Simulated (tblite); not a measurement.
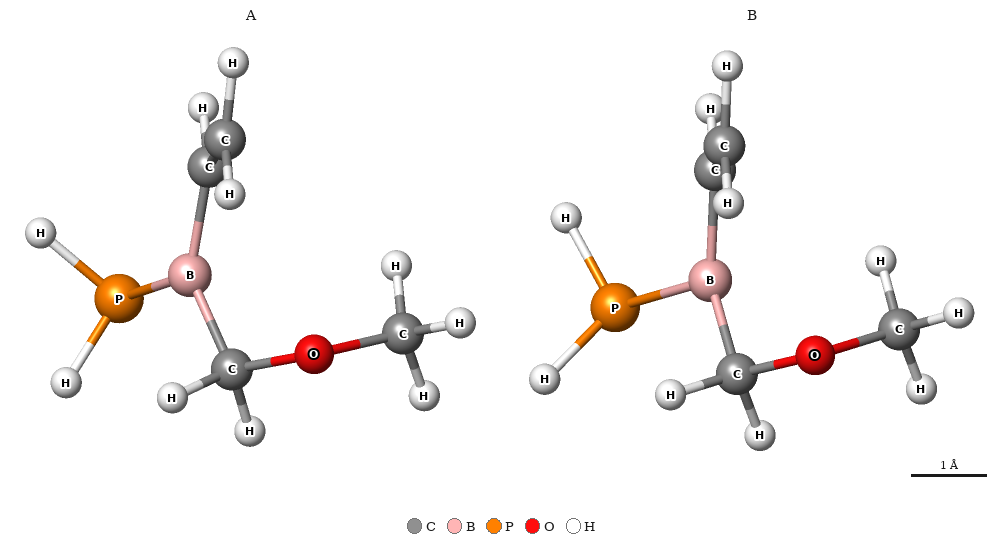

Two geometries of C$_{4}$H$_{10}$BOP, drawn at one scale. One is the start of a relaxation, the other its converged end. Style: ball-and-stick. Shown at a tilt.

Computed with GFN2-xTB geometry optimisation, gas phase in tblite 0.8.0. 

Which geometry has the lower energy?

Structure A is the relaxed one. The energy falls by 0.905 eV in 74 geometry steps. The largest move after the best rigid fit is that of an H atom, 0.61 Å. By element the largest moves are H 0.61 Å, B 0.27 Å, P 0.20 Å, C 0.12 Å, O 0.03 Å. Among the contacts that change: H–P 1.462 → 1.383 Å, B–P 1.947 → 1.886 Å, H–P 1.440 → 1.382 Å, C–O 1.368 → 1.424 Å. Among the angles between lasting bonds that change: H–P–H 111.9° → 95.5°, B–P–H 111.3° → 99.8°, O–C–H 111.5° → 104.3°.

Run time: the GFN2-xTB geometry optimisation behind this (17 atoms in its input) took 0.41 s (wall time) on one thread of Arm Neoverse V2, with a peak memory of 0.18 GiB. The host was shared with other jobs, which can slow a run.
